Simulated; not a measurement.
# Formation energy of V_Si in SiC

A Si vacancy (V_Si) in SiC (F4̄3m), in a supercell of 64 atoms, by r²SCAN. Zero on the horizontal axis is the valence edge.

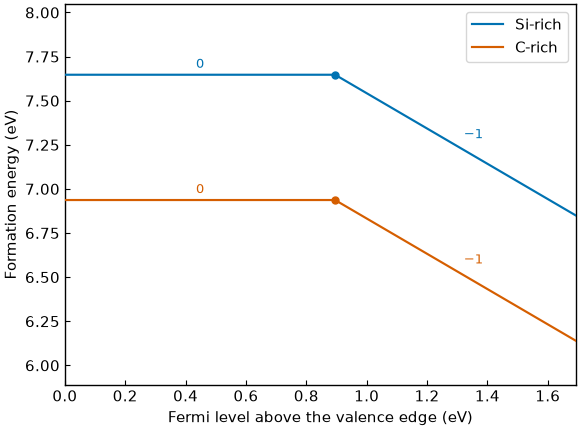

From the valence edge to the conduction edge the lowest charge state goes 0 → −1. The transition level is ε(0/−1) = 0.90 eV above the valence edge. ε(+1/0) lies less than 0.2 eV outside the gap, too little to rule it out inside. Going from Si-rich to C-rich conditions lowers all formation energies by 0.71 eV and leaves the transition levels where they are. Compounds other than the host aren't considered in these limits. Charge states from +2 to −2 were run. In charge states +2 and −2 carriers would sit in a band of the host, so they are left out. The corrections for finite cell size reach 0.54 eV. The gap is 1.69 eV in r²SCAN, as a rule still less than the measured one.

Values given without a source come from calculations.

Wall times in the study that this comes from, which may hold more runs than are used here, all on 8 threads of Arm Neoverse N1, shared host:

| run | level | formula | atoms | charge | k-mesh | cutoff | runs | wall time |
| --- | --- | --- | --- | --- | --- | --- | --- | --- |
| relaxation of atoms | r2SCAN | Si31C32 | 63 | -2 to +2 | 1×1×1 | 500 eV | 3 | 69 s to 4.2 min each |
| relaxation of atoms | r2SCAN, spin-polarised | Si31C32 | 63 | -2 to +2 | 1×1×1 | 500 eV | 7 | 1.8 to 4.8 min each |
| relaxation of atoms and bands | r2SCAN | SiC | 8 | 0 | 2×2×2 | 500 eV | 1 | 8.4 s |
| SCF, from a saved state | r2SCAN | Si31C32 | 63 | -2 to +2 | 2×2×2 | 500 eV | 11 | 22 to 71 s each |
| SCF and fields at the nuclei, from a saved state | r2SCAN, spin-polarised | Si31C32 | 63 | -2 to +2 | 2×2×2 | 500 eV | 7 | 67 s to 2.7 min each |
| SCF and bands | r2SCAN | SiC | 8 | 0 | 4×4×4 | 500 eV | 1 | 8.3 s |
| place-levels (post-processing) | r2SCAN | Si31C32 | 63 | 0 | – | – | 1 | 1.9 s |

Each time is that of one step. Some steps read the files of earlier runs, which need not all be listed here.
